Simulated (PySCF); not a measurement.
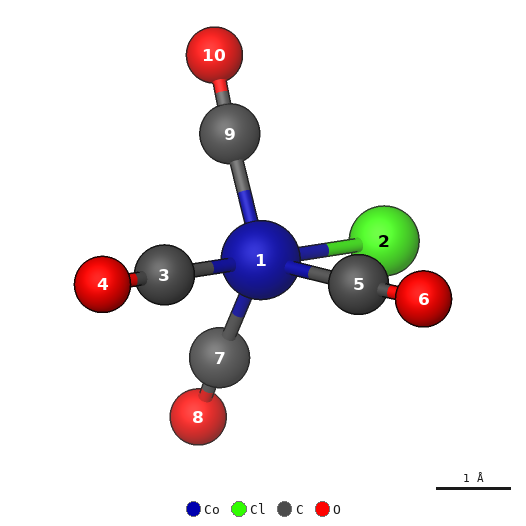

Orthographic view with a scale bar. The species is neutral and a spin singlet. The geometry was computed by an optimisation with PBE0-D3(BJ)/def2-SVP. No frequency run is at hand to confirm it as a minimum.

Give an XYZ file in the frame of the picture: x to the right, y up, z towards the viewer, origin at the mean of the atomic positions.

```xyz
10
C4ClCoO4
Co   0.07   0.01  -0.05
Cl   1.75   0.27  -1.54
C   -1.24  -0.19   1.11
O   -2.08  -0.32   1.86
C    1.40  -0.32   1.14
O    2.28  -0.52   1.83
C   -0.49  -1.32  -1.17
O   -0.78  -2.13  -1.91
C   -0.35   1.73  -0.47
O   -0.56   2.80  -0.79
```

The PBE0-D3(BJ)/def2-SVP geometry optimisation behind this (10 atoms in its input) took 81 s of wall time on one thread of Intel Xeon 6975P-C, with a peak memory of 0.7 GiB. The host was shared, so the time is rough.
